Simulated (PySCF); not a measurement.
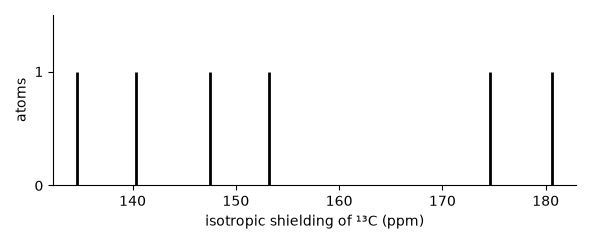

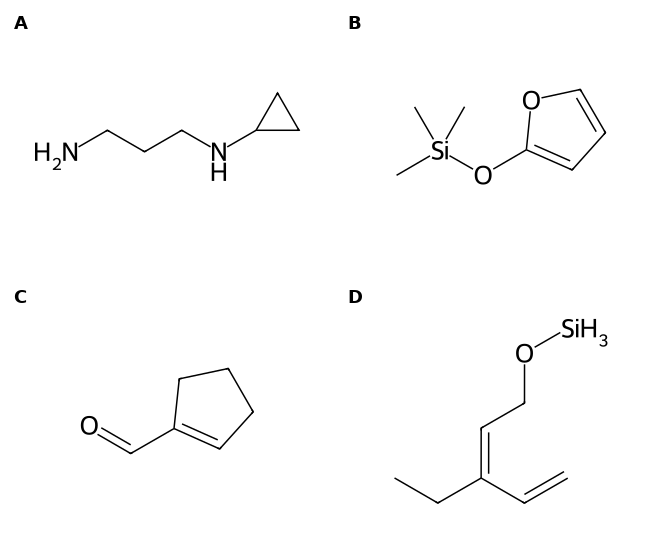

The sticks are computed shieldings of one of the molecules, for one fixed geometry (PBE0-D3(BJ)/def2-SVP) without averaging over rotations. Low shielding means a high chemical shift. Method: GIAO PBE0/pcSseg-1 NMR shielding, non-relativistic, IEF-PCM dichloromethane (PySCF 2.14.0).

**Which molecule gives this pattern?**

A, `NCCCNC1CC1`. Its 6 C atoms give lines at 134.6, 140.4, 147.5, 153.2, 174.6, 180.6 ppm.

Cost: 4 timed runs behind this (PBE0/pcSseg-1 NMR shielding) took 13 to 53 s of wall time each, on one thread of various AMD EPYC and Intel Xeon processors. Shared hosts.
